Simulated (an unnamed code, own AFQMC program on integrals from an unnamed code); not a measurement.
# AlP (triplet): quantum Monte Carlo beside coupled cluster at distance Al1–P2 = 2.641 Å, 6-31G, part 2 of 2

unnamed code, Gaussian basis, and an in-house AFQMC program on its integrals; all values are calculated; 6-31G, frozen cores. The steps go on from the part before.

### 14 Phaseless AFQMC, CISD trial on UHF

It reads the integrals that the CCSD(T) run on this determinant wrote.

Started as:

```
> afqmc ham --method phaseless --trial cisd --walkers 200 --populations 1 --least-time 40 --time-step 0.005 --steps-per-block 50 --equilibration-blocks 28 --max-blocks 300 --target-error 0.00034 --factor-cut 1e-05 --start spin_pure --seed 6115 --release-times 0.24,0.51,0.99,1.62,2.4 --release-step 0.03 --release-every 4 --taylor-order 6
```

Output:

```text
orbitals 16  electrons 5 3  factors 85 of 278
reference energy -582.56282228 Eh
CCSD correlation -0.07015814 Eh in 12 cycles, weight of the determinant in the CISD state 0.9020
energy of the start -582.632644 Eh
 block  time / (1/Eh)  mean weight  energy / Eh
     1     0.250  1.0000  -582.632353
     2     0.500  1.0001  -582.632317
     3     0.750  1.0002  -582.632505
     4     1.000  1.0001  -582.632685
     5     1.250  0.9995  -582.632930
     6     1.500  1.0001  -582.633146
     7     1.750  1.0000  -582.633456
     8     2.000  0.9998  -582.633674
     9     2.250  1.0000  -582.633988
    10     2.500  0.9999  -582.633917
    13     3.250  1.0001  -582.634277
    17     4.250  1.0004  -582.634406
    21     5.250  0.9999  -582.634335
    25     6.250  1.0003  -582.633437
    29     7.250  1.0001  -582.635356
    33     8.250  0.9995  -582.634370
    37     9.250  0.9997  -582.634191
    41    10.250  0.9998  -582.633801
    45    11.250  1.0002  -582.634277
    49    12.250  1.0002  -582.634238
    53    13.250  0.9995  -582.634341
    57    14.250  1.0002  -582.634302
    61    15.250  1.0004  -582.634629
    65    16.250  0.9999  -582.634698
    69    17.250  0.9995  -582.633624
    73    18.250  0.9993  -582.634853
    77    19.250  1.0001  -582.634704
    81    20.250  1.0001  -582.634877
    85    21.250  0.9996  -582.635197
    89    22.250  1.0001  -582.634946
    93    23.250  0.9995  -582.634313
    97    24.250  1.0001  -582.634703
   101    25.250  1.0009  -582.635024
   105    26.250  0.9999  -582.634323
   109    27.250  0.9996  -582.634383
   113    28.250  1.0008  -582.635386
   117    29.250  1.0001  -582.634795
   121    30.250  1.0001  -582.634631
   125    31.250  1.0000  -582.634230
   129    32.250  0.9995  -582.634058
   133    33.250  1.0002  -582.634283
   137    34.250  0.9999  -582.635264
   141    35.250  0.9999  -582.634621
   145    36.250  0.9994  -582.634555
   149    37.250  0.9999  -582.633911
   153    38.250  1.0000  -582.634555
   157    39.250  0.9994  -582.634664
   161    40.250  0.9994  -582.635632
   165    41.250  1.0007  -582.635065
   169    42.250  1.0000  -582.635084
   173    43.250  1.0004  -582.635083
   177    44.250  0.9999  -582.634961
   181    45.250  0.9999  -582.634868
   185    46.250  0.9997  -582.634539
blocks merged  error / Eh  count
     1  0.000051  160
     2  0.000061  80
     4  0.000073  40
     8  0.000088  20
    16  0.000095  10
released: time / (1/Eh)  energy / Eh  error  mean overlap
  0.24  -582.634693  0.000104  0.9981
  0.51  -582.634717  0.000094  0.9980
  0.99  -582.634813  0.000083  0.9942
  1.62  -582.634862  0.000083  0.9933
  2.40  -582.634940  0.000075  0.9861
energy -582.634630 +/- 0.000088 Eh
```

Energy -15854.2960 ± 0.0024 eV. Caveats: constraint bias not in the error.

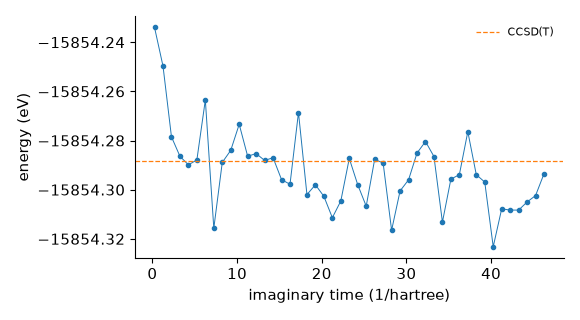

Block energies along the walk.

### 15 Phaseless AFQMC, single-determinant trial on UHF

It reads the integrals that the CCSD(T) run on this determinant wrote.

Started as:

```
> afqmc ham --method phaseless --trial hf --walkers 400 --populations 1 --least-time 40 --time-step 0.005 --steps-per-block 20 --equilibration-blocks 112 --max-blocks 600 --target-error 0.00102 --factor-cut 1e-05 --start spin_pure --seed 9506 --taylor-order 6
```

Output:

```text
orbitals 16  electrons 5 3  factors 85 of 278
reference energy -582.56282228 Eh
CCSD correlation -0.07015814 Eh in 12 cycles, weight of the determinant in the CISD state 0.9020
energy of the start -582.563521 Eh
 block  time / (1/Eh)  mean weight  energy / Eh
     1     0.100  1.0001  -582.570092
     2     0.200  1.0002  -582.575124
     3     0.300  1.0002  -582.579935
     4     0.400  1.0001  -582.584982
     5     0.500  1.0000  -582.589019
     6     0.600  0.9999  -582.590993
     7     0.700  1.0001  -582.597072
     8     0.800  1.0004  -582.599738
     9     0.900  1.0002  -582.604388
    10     1.000  1.0002  -582.607141
    13     1.300  0.9998  -582.610799
    25     2.500  0.9995  -582.621531
    37     3.700  1.0002  -582.631819
    49     4.900  1.0000  -582.627687
    61     6.100  0.9999  -582.628543
    73     7.300  1.0001  -582.628246
    85     8.500  1.0001  -582.630565
    97     9.700  0.9999  -582.632608
   109    10.900  1.0001  -582.631965
   121    12.100  1.0002  -582.629672
   133    13.300  1.0001  -582.631174
   145    14.500  0.9995  -582.638568
   157    15.700  1.0002  -582.638798
   169    16.900  1.0006  -582.636404
   181    18.100  1.0000  -582.631257
   193    19.300  1.0000  -582.634720
   205    20.500  1.0001  -582.639039
   217    21.700  0.9998  -582.640141
   229    22.900  1.0003  -582.639341
   241    24.100  0.9995  -582.638593
   253    25.300  0.9993  -582.634522
   265    26.500  1.0004  -582.623313
   277    27.700  0.9998  -582.624355
   289    28.900  1.0001  -582.628741
   301    30.100  1.0003  -582.633364
   313    31.300  1.0001  -582.632576
   325    32.500  0.9999  -582.635136
   337    33.700  1.0000  -582.638302
   349    34.900  1.0000  -582.653834
   361    36.100  1.0010  -582.634445
   373    37.300  1.0000  -582.631210
   385    38.500  0.9998  -582.635512
   397    39.700  1.0006  -582.634979
   409    40.900  1.0002  -582.635356
   421    42.100  1.0000  -582.634251
   433    43.300  0.9999  -582.624096
   445    44.500  0.9997  -582.628090
   457    45.700  1.0003  -582.631728
   469    46.900  0.9998  -582.632778
   481    48.100  1.0000  -582.640424
   493    49.300  1.0000  -582.627611
   505    50.500  1.0001  -582.629374
blocks merged  error / Eh  count
     1  0.000289  400
     2  0.000397  200
     4  0.000545  100
     8  0.000733  50
    16  0.000941  25
    32  0.001183  12
energy -582.634143 +/- 0.000941 Eh
```

Energy -15854.2827 ± 0.0256 eV. The run doesn't count as converged. Caveats: constraint bias not in the error; error not settled. The error still grows with block length (0.0200 to 0.0322 eV), so the bar may be too small.

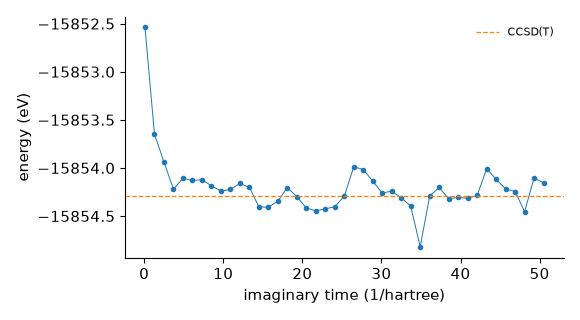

Block energies along the walk.

### 16 Free-projection AFQMC, CISD trial on UHF

It reads the integrals that the CCSD(T) run on this determinant wrote.

Started as:

```
> afqmc ham --method free --trial cisd --walkers 200 --time-step 0.03 --max-blocks 80 --target-error 0.00034 --factor-cut 1e-05 --seed 5507 --times 0,0.3,0.6,1.2,1.8,2.4,3.6,4.8,6 --taylor-order 8
```

Output:

```text
orbitals 16  electrons 5 3  factors 85 of 278
reference energy -582.56282228 Eh
CCSD correlation -0.07015814 Eh in 12 cycles, weight of the determinant in the CISD state 0.9020
repeat  energy at the last time / Eh  error
    10  -582.634651  0.000117
    20  -582.634985  0.000145
    30  -582.635022  0.000125
time / (1/Eh)  energy / Eh  error  mean overlap
  0.00  -582.632978  0.000039  1.1088
  0.30  -582.633597  0.000061  1.1049
  0.60  -582.633946  0.000064  1.1055
  1.20  -582.634296  0.000067  1.1063
  1.80  -582.634539  0.000070  1.1114
  2.40  -582.634750  0.000079  1.1066
  3.60  -582.634892  0.000082  1.0999
  4.80  -582.634955  0.000092  1.1100
  6.00  -582.635039  0.000122  1.0949
energy -582.635039 +/- 0.000122 Eh
```

Energy -15854.3071 ± 0.0033 eV. Caveats: remainder of the start not in the error.

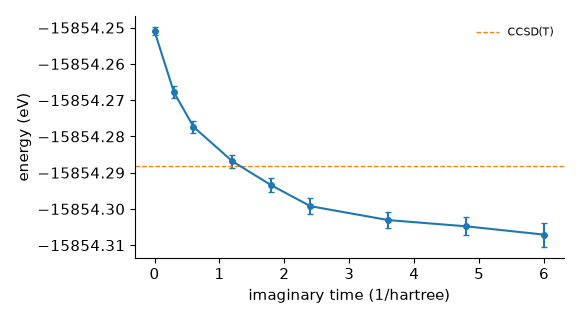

Energy against projection time, with error bars.

### 17 AFQMC on the ladder

The full CI on restricted orbitals is not used as the yardstick for these unrestricted rows.

On the UHF determinant, counted from CCSDTQ (a yardstick, not exact):

| level | energy (eV) | from CCSDTQ (meV) | statistical error (meV) |
| --- | --- | --- | --- |
| HF | -15852.3420 | +1964.2 |  |
| MP2 | -15853.6526 | +653.6 |  |
| CCSD | -15854.2511 | +55.1 |  |
| CCSD(T) | -15854.2881 | +18.0 |  |
| CCSDT(Q) | -15854.3060 | +0.2 |  |
| CCSDTQ | -15854.3061 | 0.0 |  |
| Phaseless AFQMC, CISD trial, step 0.005, 200 walkers | -15854.2960 | +10.2 | 2.4 |
| Free-projection AFQMC, CISD trial, step 0.03, 200 walkers | -15854.3071 | -0.9 | 3.3 |

The functionals' totals stand on their own zeros and serve differences with other points: PBE -15873.924 eV; r2SCAN -15880.312 eV; PBE0 -15875.294 eV; B3LYP -15882.974 eV; wB97M-V -15880.994 eV; B2PLYP -15874.492 eV.

### 18 Summary of results

This closing draws on all 2 parts.

| quantity | value |
| --- | --- |
| CCSD(T) on UHF from CCSDTQ | +18.0 meV |
| Phaseless AFQMC, CISD trial on UHF from CCSDTQ | +10.2 ± 2.4 meV |
| Free-projection AFQMC, CISD trial on UHF from CCSDTQ | -0.9 ± 3.3 meV |

What this shows: On UHF the phaseless walk with the CISD trial lies +10.2 meV from CCSDTQ, 4 times its error bar. Free projection has no constraint; at the last time it gives -0.9 ± 3.3 meV, and from a start that isn't spin pure other spins can mix in. Error bars are statistical and leave out the constraint, the time step and what remains of the start.
